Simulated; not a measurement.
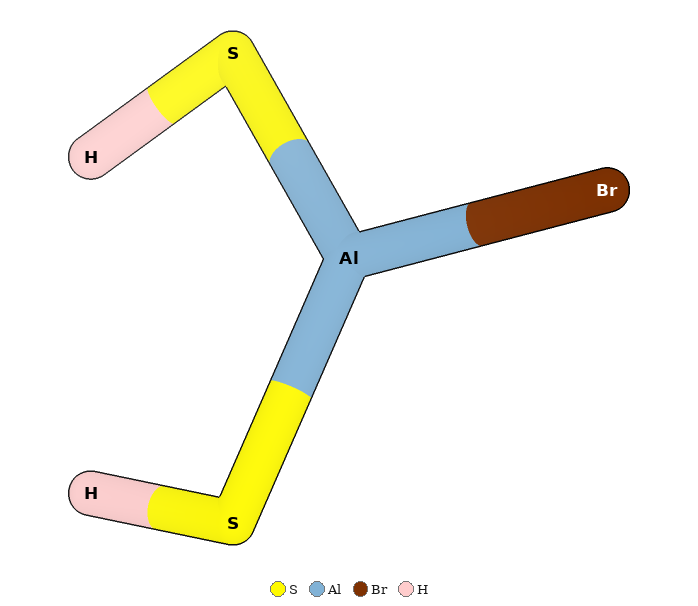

The geometry was computed by an optimisation with PBE0-D4/def2-TZVP. No frequency run is at hand to confirm it as a minimum. Level of theory: RKS ωB97M-V/def2-TZVPP.

What does the calculation give?

The species is AlBrH2S2 (`[SH][Al]([SH])[Br]`).
- dipole moment: 1.97 D
- HOMO energy (Kohn–Sham orbital): −10.11 eV
- LUMO energy (Kohn–Sham orbital): 0.79 eV
- HOMO–LUMO gap: 10.89 eV

The wB97M-V/def2-TZVPP single point behind this (6 atoms in its input) took 19 s (wall time) on 2 threads of AMD EPYC 7R13. The host was shared, and the program was a development build.
